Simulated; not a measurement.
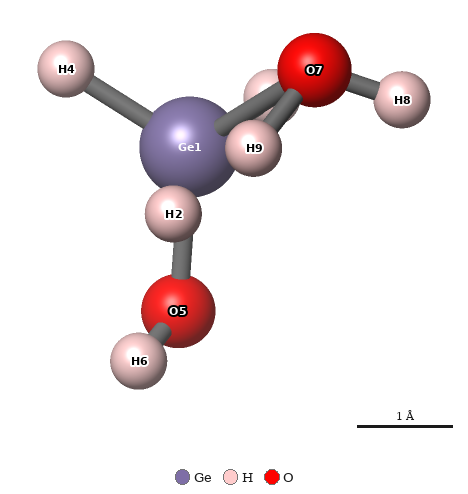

**Figure 1.** The input geometry (ball-and-stick view, seen at a tilt; atoms are numbered from 1 in the order of the input). Sticks mark near contacts. Bond lengths as drawn: Ge–H 1.55 to 1.56 Å, Ge–O 1.81 to 2.07 Å and H–O 0.98 to 1.18 Å.

Run report: GeH$_{6}$O$_{2}$, molecular dynamics (part 1 of 5)

- system: GeH$_{6}$O$_{2}$
- method: RKS BLYP-D4/def2-SVP

It belongs to a series of runs on one base structure; here: dynamics from the highest image of the converged band. Figures and captions count atoms from 1; the log counts them from 0 in places.

### Input file
```yaml
crystal:
  periodic: [false, false, false]
  atoms:
    - { symbol: Ge, position_ang: [0.049142, -0.355156, -0.135649] }
    - { symbol: H, position_ang: [-0.803416, -0.815777, 1.598974] }
    - { symbol: H, position_ang: [1.072201, -0.647055, -1.275161] }
    - { symbol: H, position_ang: [-0.005373, 1.155014, 0.210437] }
    - { symbol: O, position_ang: [-1.396605, -1.123281, -0.908045] }
    - { symbol: H, position_ang: [-2.131037, -1.148443, -0.261842] }
    - { symbol: O, position_ang: [1.314996, -1.176933, 1.285868] }
    - { symbol: H, position_ang: [1.578551, -2.094913, 1.054425] }
    - { symbol: H, position_ang: [0.226442, -1.157154, 1.752095] }
basis:
  gaussian: { orbitals: def2-SVP }
hamiltonian:
  xc: blyp
  dispersion: d4
md:
  timestep: 0.5
  n_steps: 200
  ensemble: nve
  temperature: 100.0
  initial_velocities: maxwell_boltzmann
  seed: 9131
```

Command:
```bash
dft run input.yaml --threads 2 --pin off --max-ram 3072MiB --backend cpu --events-out ev --progress --plain --runs-dir out
```

### What the program printed
```
Engine: dft, aarch64-unknown-linux-gnu
Functional definition: BLYP
  parameter beta = 0.0042
  parameter a = 0.04918
  parameter b = 0.132
  parameter c = 0.2533
  parameter d = 0.349
  exchange = b88_x(beta = beta)
  correlation = lyp_c(a = a, b = b, c = c, d = d)
985 factors; their error is unknown
mean field evaluation 1: about -60687.9421 eV, gradient 7.9e1 eV
mean field evaluation 2: about -60618.1613 eV, gradient 1.9e2 eV
mean field evaluation 4: about -60697.6880 eV, gradient 2.2e1 eV
mean field evaluation 8: about -60698.5622 eV, gradient 8.0e-2 eV
mean field evaluation 16: about -60698.5142 eV, gradient 1.7e-5 eV
mean field -60698.51416862 eV, -2230.6292527663 hartree, gradient 1.7e-5 eV, S^2 0.000000; 0 other end points of the search recorded, 0 dependent functions left out
the calculation of the forces begins
reference -60698.51448664 eV, -2230.6292644530 hartree; 27, 27 occupied and 63, 63 virtual orbitals, 985 factors
md step     0: t =     0.00 fs  T =   100.0 K  F+E_penalty+E_count = -60698.81985520 eV  E_kin = 0.090482 eV  conserved = -60698.72937320 eV  (27 SCF iters)
these checks for a lower state are left out or cut short: starts, cluster_reference, orbital_swaps, neighbouring_geometries, increment
985 factors; their error is unknown
mean field -60698.51182769 eV, -2230.6291667385 hartree, gradient 1.1e-5 eV, S^2 0.000000; 0 other end points of the search recorded, 0 dependent functions left out
the calculation of the forces begins
reference -60698.51214553 eV, -2230.6291784191 hartree; 27, 27 occupied and 63, 63 virtual orbitals, 985 factors
md step     1: t =     0.50 fs  T =    97.4 K  F+E_penalty+E_count = -60698.81743651 eV  E_kin = 0.088105 eV  conserved = -60698.72933175 eV  (31 SCF iters, 3 dispersion substeps)
[... from here on the SCF iterations and repeated set-up lines of each step are left out, up to the last step ...]
md step     2: t =     1.00 fs  T =    90.5 K  F+E_penalty+E_count = -60698.81106146 eV  E_kin = 0.081865 eV  conserved = -60698.72919675 eV  (31 SCF iters, 3 dispersion substeps)
md step     3: t =     1.50 fs  T =    81.6 K  F+E_penalty+E_count = -60698.80286660 eV  E_kin = 0.073840 eV  conserved = -60698.72902638 eV  (31 SCF iters, 3 dispersion substeps)
md step     4: t =     2.00 fs  T =    73.6 K  F+E_penalty+E_count = -60698.79551215 eV  E_kin = 0.066611 eV  conserved = -60698.72890084 eV  (31 SCF iters, 3 dispersion substeps)
md step     5: t =     2.50 fs  T =    68.6 K  F+E_penalty+E_count = -60698.79095444 eV  E_kin = 0.062078 eV  conserved = -60698.72887692 eV  (31 SCF iters, 3 dispersion substeps)
md step     6: t =     3.00 fs  T =    67.0 K  F+E_penalty+E_count = -60698.78958245 eV  E_kin = 0.060629 eV  conserved = -60698.72895388 eV  (31 SCF iters, 3 dispersion substeps)
md step     7: t =     3.50 fs  T =    67.6 K  F+E_penalty+E_count = -60698.79022266 eV  E_kin = 0.061145 eV  conserved = -60698.72907781 eV  (31 SCF iters, 3 dispersion substeps)
md step     8: t =     4.00 fs  T =    68.3 K  F+E_penalty+E_count = -60698.79095233 eV  E_kin = 0.061774 eV  conserved = -60698.72917876 eV  (31 SCF iters, 3 dispersion substeps)
md step     9: t =     4.50 fs  T =    67.4 K  F+E_penalty+E_count = -60698.79017489 eV  E_kin = 0.060966 eV  conserved = -60698.72920937 eV  (31 SCF iters, 3 dispersion substeps)
md step    10: t =     5.00 fs  T =    64.3 K  F+E_penalty+E_count = -60698.78737091 eV  E_kin = 0.058210 eV  conserved = -60698.72916113 eV  (30 SCF iters, 3 dispersion substeps)
md step    11: t =     5.50 fs  T =    59.9 K  F+E_penalty+E_count = -60698.78325468 eV  E_kin = 0.054196 eV  conserved = -60698.72905891 eV  (31 SCF iters, 3 dispersion substeps)
md step    12: t =     6.00 fs  T =    55.8 K  F+E_penalty+E_count = -60698.77939884 eV  E_kin = 0.050453 eV  conserved = -60698.72894621 eV  (31 SCF iters, 3 dispersion substeps)
md step    13: t =     6.50 fs  T =    53.8 K  F+E_penalty+E_count = -60698.77755134 eV  E_kin = 0.048682 eV  conserved = -60698.72886921 eV  (31 SCF iters, 3 dispersion substeps)
md step    14: t =     7.00 fs  T =    55.3 K  F+E_penalty+E_count = -60698.77890384 eV  E_kin = 0.050042 eV  conserved = -60698.72886198 eV  (32 SCF iters, 3 dispersion substeps)
md step    15: t =     7.50 fs  T =    60.4 K  F+E_penalty+E_count = -60698.78356193 eV  E_kin = 0.054630 eV  conserved = -60698.72893191 eV  (32 SCF iters, 3 dispersion substeps)
md step    16: t =     8.00 fs  T =    67.8 K  F+E_penalty+E_count = -60698.79043466 eV  E_kin = 0.061381 eV  conserved = -60698.72905363 eV  (32 SCF iters, 3 dispersion substeps)
md step    17: t =     8.50 fs  T =    75.7 K  F+E_penalty+E_count = -60698.79763829 eV  E_kin = 0.068463 eV  conserved = -60698.72917561 eV  (29 SCF iters, 3 dispersion substeps)
md step    18: t =     9.00 fs  T =    81.9 K  F+E_penalty+E_count = -60698.80330934 eV  E_kin = 0.074071 eV  conserved = -60698.72923866 eV  (31 SCF iters, 3 dispersion substeps)
md step    19: t =     9.50 fs  T =    85.4 K  F+E_penalty+E_count = -60698.80651913 eV  E_kin = 0.077315 eV  conserved = -60698.72920397 eV  (30 SCF iters, 3 dispersion substeps)
md step    20: t =    10.00 fs  T =    87.1 K  F+E_penalty+E_count = -60698.80785889 eV  E_kin = 0.078782 eV  conserved = -60698.72907712 eV  (31 SCF iters, 3 dispersion substeps)
md step    21: t =    10.50 fs  T =    88.9 K  F+E_penalty+E_count = -60698.80933143 eV  E_kin = 0.080417 eV  conserved = -60698.72891427 eV  (31 SCF iters, 3 dispersion substeps)
md step    22: t =    11.00 fs  T =    93.6 K  F+E_penalty+E_count = -60698.81347919 eV  E_kin = 0.084682 eV  conserved = -60698.72879682 eV  (31 SCF iters, 3 dispersion substeps)
md step    23: t =    11.50 fs  T =   103.2 K  F+E_penalty+E_count = -60698.82213829 eV  E_kin = 0.093353 eV  conserved = -60698.72878513 eV  (31 SCF iters, 3 dispersion substeps)
md step    24: t =    12.00 fs  T =   117.9 K  F+E_penalty+E_count = -60698.83552190 eV  E_kin = 0.106641 eV  conserved = -60698.72888092 eV  (31 SCF iters, 3 dispersion substeps)
md step    25: t =    12.50 fs  T =   136.1 K  F+E_penalty+E_count = -60698.85218949 eV  E_kin = 0.123160 eV  conserved = -60698.72902959 eV  (31 SCF iters, 3 dispersion substeps)
md step    26: t =    13.00 fs  T =   155.5 K  F+E_penalty+E_count = -60698.86987736 eV  E_kin = 0.140720 eV  conserved = -60698.72915710 eV  (31 SCF iters, 3 dispersion substeps)
md step    27: t =    13.50 fs  T =   174.0 K  F+E_penalty+E_count = -60698.88664108 eV  E_kin = 0.157430 eV  conserved = -60698.72921103 eV  (31 SCF iters, 3 dispersion substeps)
md step    28: t =    14.00 fs  T =   190.7 K  F+E_penalty+E_count = -60698.90168846 eV  E_kin = 0.172509 eV  conserved = -60698.72917927 eV  (32 SCF iters, 3 dispersion substeps)
md step    29: t =    14.50 fs  T =   206.1 K  F+E_penalty+E_count = -60698.91559718 eV  E_kin = 0.186512 eV  conserved = -60698.72908490 eV  (31 SCF iters, 3 dispersion substeps)
md step    30: t =    15.00 fs  T =   222.1 K  F+E_penalty+E_count = -60698.92996058 eV  E_kin = 0.200989 eV  conserved = -60698.72897200 eV  (31 SCF iters, 3 dispersion substeps)
md step    31: t =    15.50 fs  T =   240.7 K  F+E_penalty+E_count = -60698.94667564 eV  E_kin = 0.217785 eV  conserved = -60698.72889071 eV  (31 SCF iters, 3 dispersion substeps)
md step    32: t =    16.00 fs  T =   263.3 K  F+E_penalty+E_count = -60698.96712756 eV  E_kin = 0.238247 eV  conserved = -60698.72888061 eV  (30 SCF iters, 3 dispersion substeps)
md step    33: t =    16.50 fs  T =   290.2 K  F+E_penalty+E_count = -60698.99154211 eV  E_kin = 0.262586 eV  conserved = -60698.72895653 eV  (30 SCF iters, 3 dispersion substeps)
md step    34: t =    17.00 fs  T =   320.1 K  F+E_penalty+E_count = -60699.01875761 eV  E_kin = 0.289659 eV  conserved = -60698.72909856 eV  (29 SCF iters, 3 dispersion substeps)
md step    35: t =    17.50 fs  T =   350.7 K  F+E_penalty+E_count = -60699.04656238 eV  E_kin = 0.317307 eV  conserved = -60698.72925510 eV  (30 SCF iters, 3 dispersion substeps)
md step    36: t =    18.00 fs  T =   379.3 K  F+E_penalty+E_count = -60699.07253037 eV  E_kin = 0.343169 eV  conserved = -60698.72936144 eV  (29 SCF iters, 3 dispersion substeps)
md step    37: t =    18.50 fs  T =   404.1 K  F+E_penalty+E_count = -60699.09503735 eV  E_kin = 0.365666 eV  conserved = -60698.72937088 eV  (28 SCF iters, 3 dispersion substeps)
md step    38: t =    19.00 fs  T =   425.2 K  F+E_penalty+E_count = -60699.11398300 eV  E_kin = 0.384701 eV  conserved = -60698.72928237 eV  (28 SCF iters, 3 dispersion substeps)
md step    39: t =    19.50 fs  T =   443.9 K  F+E_penalty+E_count = -60699.13080116 eV  E_kin = 0.401654 eV  conserved = -60698.72914729 eV  (28 SCF iters, 3 dispersion substeps)
md step    40: t =    20.00 fs  T =   462.6 K  F+E_penalty+E_count = -60699.14765575 eV  E_kin = 0.418608 eV  conserved = -60698.72904813 eV  (28 SCF iters, 3 dispersion substeps)
md step    41: t =    20.50 fs  T =   483.1 K  F+E_penalty+E_count = -60699.16618378 eV  E_kin = 0.437134 eV  conserved = -60698.72904978 eV  (27 SCF iters, 3 dispersion substeps)
md step    42: t =    21.00 fs  T =   505.5 K  F+E_penalty+E_count = -60699.18650471 eV  E_kin = 0.457346 eV  conserved = -60698.72915881 eV  (27 SCF iters, 3 dispersion substeps)
md step    43: t =    21.50 fs  T =   528.0 K  F+E_penalty+E_count = -60699.20710086 eV  E_kin = 0.477779 eV  conserved = -60698.72932206 eV  (27 SCF iters, 3 dispersion substeps)
md step    44: t =    22.00 fs  T =   548.3 K  F+E_penalty+E_count = -60699.22561233 eV  E_kin = 0.496154 eV  conserved = -60698.72945858 eV  (27 SCF iters, 3 dispersion substeps)
md step    45: t =    22.50 fs  T =   564.3 K  F+E_penalty+E_count = -60699.24005333 eV  E_kin = 0.510547 eV  conserved = -60698.72950647 eV  (28 SCF iters, 3 dispersion substeps)
md step    46: t =    23.00 fs  T =   575.1 K  F+E_penalty+E_count = -60699.24979522 eV  E_kin = 0.520355 eV  conserved = -60698.72944043 eV  (28 SCF iters, 3 dispersion substeps)
md step    47: t =    23.50 fs  T =   582.1 K  F+E_penalty+E_count = -60699.25595953 eV  E_kin = 0.526682 eV  conserved = -60698.72927705 eV  (26 SCF iters, 3 dispersion substeps)
md step    48: t =    24.00 fs  T =   588.1 K  F+E_penalty+E_count = -60699.26115929 eV  E_kin = 0.532093 eV  conserved = -60698.72906627 eV  (26 SCF iters, 3 dispersion substeps)
md step    49: t =    24.50 fs  T =   596.6 K  F+E_penalty+E_count = -60699.26872335 eV  E_kin = 0.539848 eV  conserved = -60698.72887544 eV  (26 SCF iters, 3 dispersion substeps)
md step    50: t =    25.00 fs  T =   611.0 K  F+E_penalty+E_count = -60699.28163525 eV  E_kin = 0.552863 eV  conserved = -60698.72877247 eV  (26 SCF iters, 3 dispersion substeps)
md step    51: t =    25.50 fs  T =   632.9 K  F+E_penalty+E_count = -60699.30149159 eV  E_kin = 0.572692 eV  conserved = -60698.72879979 eV  (28 SCF iters, 3 dispersion substeps)
md step    52: t =    26.00 fs  T =   661.9 K  F+E_penalty+E_count = -60699.32786897 eV  E_kin = 0.598915 eV  conserved = -60698.72895364 eV  (27 SCF iters, 3 dispersion substeps)
md step    53: t =    26.50 fs  T =   695.4 K  F+E_penalty+E_count = -60699.35841247 eV  E_kin = 0.629236 eV  conserved = -60698.72917673 eV  (26 SCF iters, 3 dispersion substeps)
md step    54: t =    27.00 fs  T =   729.8 K  F+E_penalty+E_count = -60699.38970979 eV  E_kin = 0.660326 eV  conserved = -60698.72938387 eV  (26 SCF iters, 3 dispersion substeps)
md step    55: t =    27.50 fs  T =   761.6 K  F+E_penalty+E_count = -60699.41861427 eV  E_kin = 0.689118 eV  conserved = -60698.72949635 eV  (25 SCF iters, 3 dispersion substeps)
md step    56: t =    28.00 fs  T =   789.1 K  F+E_penalty+E_count = -60699.44344079 eV  E_kin = 0.713959 eV  conserved = -60698.72948176 eV  (26 SCF iters, 3 dispersion substeps)
md step    57: t =    28.50 fs  T =   812.4 K  F+E_penalty+E_count = -60699.46444046 eV  E_kin = 0.735068 eV  conserved = -60698.72937242 eV  (26 SCF iters, 3 dispersion substeps)
md step    58: t =    29.00 fs  T =   833.4 K  F+E_penalty+E_count = -60699.48329479 eV  E_kin = 0.754048 eV  conserved = -60698.72924674 eV  (27 SCF iters, 3 dispersion substeps)
md step    59: t =    29.50 fs  T =   854.0 K  F+E_penalty+E_count = -60699.50191235 eV  E_kin = 0.772730 eV  conserved = -60698.72918256 eV  (27 SCF iters, 3 dispersion substeps)
md step    60: t =    30.00 fs  T =   875.3 K  F+E_penalty+E_count = -60699.52124175 eV  E_kin = 0.792029 eV  conserved = -60698.72921290 eV  (25 SCF iters, 3 dispersion substeps)
md step    61: t =    30.50 fs  T =   896.8 K  F+E_penalty+E_count = -60699.54078621 eV  E_kin = 0.811480 eV  conserved = -60698.72930640 eV  (25 SCF iters, 3 dispersion substeps)
md step    62: t =    31.00 fs  T =   916.9 K  F+E_penalty+E_count = -60699.55903557 eV  E_kin = 0.829633 eV  conserved = -60698.72940294 eV  (26 SCF iters, 3 dispersion substeps)
md step    63: t =    31.50 fs  T =   933.8 K  F+E_penalty+E_count = -60699.57439952 eV  E_kin = 0.844954 eV  conserved = -60698.72944528 eV  (26 SCF iters, 3 dispersion substeps)
md step    64: t =    32.00 fs  T =   946.8 K  F+E_penalty+E_count = -60699.58609304 eV  E_kin = 0.856684 eV  conserved = -60698.72940914 eV  (26 SCF iters, 3 dispersion substeps)
md step    65: t =    32.50 fs  T =   956.3 K  F+E_penalty+E_count = -60699.59457389 eV  E_kin = 0.865276 eV  conserved = -60698.72929743 eV  (27 SCF iters, 3 dispersion substeps)
md step    66: t =    33.00 fs  T =   964.1 K  F+E_penalty+E_count = -60699.60149757 eV  E_kin = 0.872359 eV  conserved = -60698.72913889 eV  (27 SCF iters, 3 dispersion substeps)
md step    67: t =    33.50 fs  T =   972.9 K  F+E_penalty+E_count = -60699.60926574 eV  E_kin = 0.880287 eV  conserved = -60698.72897844 eV  (26 SCF iters, 3 dispersion substeps)
md step    68: t =    34.00 fs  T =   985.2 K  F+E_penalty+E_count = -60699.62031064 eV  E_kin = 0.891443 eV  conserved = -60698.72886774 eV  (26 SCF iters, 3 dispersion substeps)
md step    69: t =    34.50 fs  T =  1002.9 K  F+E_penalty+E_count = -60699.63628599 eV  E_kin = 0.907437 eV  conserved = -60698.72884850 eV  (27 SCF iters, 3 dispersion substeps)
md step    70: t =    35.00 fs  T =  1026.2 K  F+E_penalty+E_count = -60699.65742835 eV  E_kin = 0.928496 eV  conserved = -60698.72893263 eV  (27 SCF iters, 3 dispersion substeps)
md step    71: t =    35.50 fs  T =  1053.6 K  F+E_penalty+E_count = -60699.68238968 eV  E_kin = 0.953298 eV  conserved = -60698.72909122 eV  (29 SCF iters, 3 dispersion substeps)
md step    72: t =    36.00 fs  T =  1082.5 K  F+E_penalty+E_count = -60699.70870403 eV  E_kin = 0.979442 eV  conserved = -60698.72926174 eV  (28 SCF iters, 3 dispersion substeps)
md step    73: t =    36.50 fs  T =  1110.0 K  F+E_penalty+E_count = -60699.73375341 eV  E_kin = 1.004376 eV  conserved = -60698.72937776 eV  (28 SCF iters, 3 dispersion substeps)
md step    74: t =    37.00 fs  T =  1134.3 K  F+E_penalty+E_count = -60699.75578225 eV  E_kin = 1.026377 eV  conserved = -60698.72940574 eV  (27 SCF iters, 3 dispersion substeps)
md step    75: t =    37.50 fs  T =  1155.0 K  F+E_penalty+E_count = -60699.77440800 eV  E_kin = 1.045042 eV  conserved = -60698.72936615 eV  (28 SCF iters, 3 dispersion substeps)
md step    76: t =    38.00 fs  T =  1172.6 K  F+E_penalty+E_count = -60699.79030359 eV  E_kin = 1.060981 eV  conserved = -60698.72932280 eV  (28 SCF iters, 3 dispersion substeps)
md step    77: t =    38.50 fs  T =  1187.9 K  F+E_penalty+E_count = -60699.80422238 eV  E_kin = 1.074878 eV  conserved = -60698.72934421 eV  (25 SCF iters, 3 dispersion substeps)
md step    78: t =    39.00 fs  T =  1200.8 K  F+E_penalty+E_count = -60699.81599136 eV  E_kin = 1.086542 eV  conserved = -60698.72944944 eV  (25 SCF iters, 3 dispersion substeps)
md step    79: t =    39.50 fs  T =  1209.8 K  F+E_penalty+E_count = -60699.82420704 eV  E_kin = 1.094612 eV  conserved = -60698.72959470 eV  (27 SCF iters, 3 dispersion substeps)
md step    80: t =    40.00 fs  T =  1212.6 K  F+E_penalty+E_count = -60699.82687628 eV  E_kin = 1.097178 eV  conserved = -60698.72969845 eV  (25 SCF iters, 3 dispersion substeps)
md step    81: t =    40.50 fs  T =  1207.9 K  F+E_penalty+E_count = -60699.82262196 eV  E_kin = 1.092932 eV  conserved = -60698.72969040 eV  (25 SCF iters, 3 dispersion substeps)
md step    82: t =    41.00 fs  T =  1196.0 K  F+E_penalty+E_count = -60699.81174697 eV  E_kin = 1.082201 eV  conserved = -60698.72954552 eV  (25 SCF iters, 3 dispersion substeps)
md step    83: t =    41.50 fs  T =  1179.6 K  F+E_penalty+E_count = -60699.79662346 eV  E_kin = 1.067332 eV  conserved = -60698.72929181 eV  (25 SCF iters, 3 dispersion substeps)
md step    84: t =    42.00 fs  T =  1163.0 K  F+E_penalty+E_count = -60699.78126302 eV  E_kin = 1.052263 eV  conserved = -60698.72899975 eV  (24 SCF iters, 3 dispersion substeps)
md step    85: t =    42.50 fs  T =  1151.0 K  F+E_penalty+E_count = -60699.77023542 eV  E_kin = 1.041477 eV  conserved = -60698.72875809 eV  (26 SCF iters, 3 dispersion substeps)
md step    86: t =    43.00 fs  T =  1147.9 K  F+E_penalty+E_count = -60699.76729018 eV  E_kin = 1.038642 eV  conserved = -60698.72864823 eV  (25 SCF iters, 3 dispersion substeps)
md step    87: t =    43.50 fs  T =  1155.4 K  F+E_penalty+E_count = -60699.77410161 eV  E_kin = 1.045386 eV  conserved = -60698.72871526 eV  (26 SCF iters, 3 dispersion substeps)
md step    88: t =    44.00 fs  T =  1172.2 K  F+E_penalty+E_count = -60699.78957839 eV  E_kin = 1.060631 eV  conserved = -60698.72894726 eV  (25 SCF iters, 3 dispersion substeps)
md step    89: t =    44.50 fs  T =  1194.5 K  F+E_penalty+E_count = -60699.81005902 eV  E_kin = 1.080786 eV  conserved = -60698.72927258 eV  (26 SCF iters, 3 dispersion substeps)
md step    90: t =    45.00 fs  T =  1216.7 K  F+E_penalty+E_count = -60699.83043486 eV  E_kin = 1.100855 eV  conserved = -60698.72957991 eV  (26 SCF iters, 3 dispersion substeps)
md step    91: t =    45.50 fs  T =  1233.5 K  F+E_penalty+E_count = -60699.84586561 eV  E_kin = 1.116103 eV  conserved = -60698.72976259 eV  (26 SCF iters, 3 dispersion substeps)
md step    92: t =    46.00 fs  T =  1241.9 K  F+E_penalty+E_count = -60699.85342333 eV  E_kin = 1.123659 eV  conserved = -60698.72976471 eV  (26 SCF iters, 3 dispersion substeps)
md step    93: t =    46.50 fs  T =  1241.5 K  F+E_penalty+E_count = -60699.85295213 eV  E_kin = 1.123343 eV  conserved = -60698.72960902 eV  (26 SCF iters, 3 dispersion substeps)
md step    94: t =    47.00 fs  T =  1234.9 K  F+E_penalty+E_count = -60699.84672986 eV  E_kin = 1.117346 eV  conserved = -60698.72938422 eV  (27 SCF iters, 3 dispersion substeps)
md step    95: t =    47.50 fs  T =  1225.6 K  F+E_penalty+E_count = -60699.83812031 eV  E_kin = 1.108924 eV  conserved = -60698.72919631 eV  (26 SCF iters, 3 dispersion substeps)
md step    96: t =    48.00 fs  T =  1216.7 K  F+E_penalty+E_count = -60699.82997231 eV  E_kin = 1.100864 eV  conserved = -60698.72910846 eV  (26 SCF iters, 3 dispersion substeps)
md step    97: t =    48.50 fs  T =  1209.7 K  F+E_penalty+E_count = -60699.82365218 eV  E_kin = 1.094541 eV  conserved = -60698.72911106 eV  (26 SCF iters, 3 dispersion substeps)
md step    98: t =    49.00 fs  T =  1204.6 K  F+E_penalty+E_count = -60699.81912253 eV  E_kin = 1.089971 eV  conserved = -60698.72915142 eV  (26 SCF iters, 3 dispersion substeps)
md step    99: t =    49.50 fs  T =  1200.9 K  F+E_penalty+E_count = -60699.81573727 eV  E_kin = 1.086566 eV  conserved = -60698.72917146 eV  (26 SCF iters, 3 dispersion substeps)
md step   100: t =    50.00 fs  T =  1198.0 K  F+E_penalty+E_count = -60699.81313139 eV  E_kin = 1.083991 eV  conserved = -60698.72914040 eV  (27 SCF iters, 3 dispersion substeps)
md step   101: t =    50.50 fs  T =  1196.6 K  F+E_penalty+E_count = -60699.81172636 eV  E_kin = 1.082669 eV  conserved = -60698.72905768 eV  (26 SCF iters, 3 dispersion substeps)
md step   102: t =    51.00 fs  T =  1197.8 K  F+E_penalty+E_count = -60699.81275895 eV  E_kin = 1.083814 eV  conserved = -60698.72894482 eV  (26 SCF iters, 3 dispersion substeps)
```

Time and hardware: the BLYP-D4/def2-SVP dynamics run behind this (9 atoms in its input) took 4.5 min of wall time on 2 threads of Arm Neoverse V1, with a peak memory of 0.13 GiB. The host was shared with other jobs. The program was a development build.
